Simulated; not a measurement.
# CsHgCl3: one candidate structure

Where does CsHgCl3 go from the start given, hexagonal perovskite (2H) type (P6_3/mmc, No. 194)?

Method: DFT PBE, scalar-relativistic, plane waves, PAW.

### Step 1. The system as given

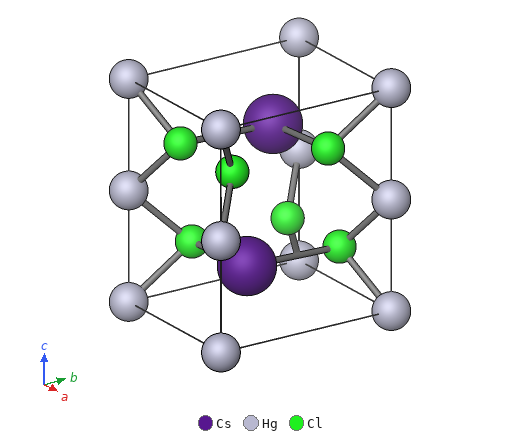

Start, viewed slightly off an axis; caesium purple, mercury light grey, chlorine green. Atoms on the faces are drawn again on the opposite ones.

Structure file:

```cif
data_structure
_symmetry_space_group_name_H-M 'P6_3/mmc'
_symmetry_Int_Tables_number 194
_cell_length_a 7.5453
_cell_length_b 7.5453
_cell_length_c 6.4464
_cell_angle_alpha 90.000
_cell_angle_beta 90.000
_cell_angle_gamma 120.000
_cell_volume 317.83
loop_
_atom_site_label
_atom_site_type_symbol
_atom_site_symmetry_multiplicity
_atom_site_Wyckoff_symbol
_atom_site_fract_x
_atom_site_fract_y
_atom_site_fract_z
_atom_site_occupancy
Cs1 Cs 2 d 0.33333 0.66667 0.75000 1
Hg1 Hg 2 a 0.00000 0.00000 0.50000 1
Cl1 Cl 6 h 0.14600 0.29200 0.25000 1
```

### Step 2. A first look at the start

File input.yaml:

```yaml
crystal:
  lattice:
    - [7.5453215052, 0.0, 0.0]
    - [-3.7726607526, 6.5344401032, 0.0]
    - [0.0, 0.0, 6.4463581599]
  atoms:
    - { symbol: Cs, position: [0.3333333333, 0.6666666667, 0.75] }
    - { symbol: Cs, position: [0.6666666667, 0.3333333333, 0.25] }
    - { symbol: Hg, position: [0.0, 0.0, 0.5] }
    - { symbol: Hg, position: [0.0, 0.0, 0.0] }
    - { symbol: Cl, position: [0.146, 0.2919999999, 0.25] }
    - { symbol: Cl, position: [0.854, 0.146, 0.75] }
    - { symbol: Cl, position: [0.854, 0.7080000001, 0.75] }
    - { symbol: Cl, position: [0.146, 0.854, 0.25] }
    - { symbol: Cl, position: [0.7080000001, 0.854, 0.25] }
    - { symbol: Cl, position: [0.2919999999, 0.146, 0.75] }
basis:
  ecutwfc: 420
kpoints:
  mp_grid: { grid: [3, 3, 4] }
hamiltonian:
  xc: pbe
scf:
  occupations: { method: gaussian, width: 0.1 }
  lower_state_search: "off"
output:
  forces: true
  stress: true
  eigenvalues: true
```

Launch:

```console
> dft run input.yaml --threads 1 --pin off --max-ram 2560MiB --backend cpu --events-out ev --progress --plain --runs-dir out
```

The program printed (excerpt; [...] marks lines left out):

```text
[...]
SCF converged after 6 iterations
Free energy (F): -45455.293462 eV
[...]
E sigma→0 (E₀):  -45455.293462 eV
Fermi energy:    5.557616 eV
[...]
--- Forces (eV/Å), atoms counted from 1 ---
  atom   1  Cs     0.00000000     0.00000000     0.00000000
  atom   2  Cs     0.00000000    -0.00000000     0.00000000
  atom   3  Hg     0.00000000    -0.00000000     0.00000000
  atom   4  Hg     0.00000000    -0.00000000     0.00000000
  atom   5  Cl     0.00000000     2.56269245     0.00000000
  atom   6  Cl    -2.21935676     1.28134623     0.00000000
  atom   7  Cl     0.00000000    -2.56269245     0.00000000
  atom   8  Cl     2.21935676    -1.28134623     0.00000000
[...]
--- Stress (GPa, compression-positive) ---
        6.933426       0.000000       0.000000
       -0.000000       6.933426       0.000000
        0.000000       0.000000      10.066722
  P = ⅓ Tr σ = 7.9779 GPa (79.779 kbar)
--- Band table (eV; the first three rows and the last of 9) ---
[...]
```

Run time: 11 s. Hardware: 1 thread of Arm Neoverse V1, shared host; peak memory 0.55 GiB.

From the probe: pressure 8.0 GPa, largest force 2.56 eV/Å, gap on this mesh 2.92 eV. Stress or forces are large, so a loose relaxation on a coarse mesh comes first.

(Continued in part 2 of 3.)
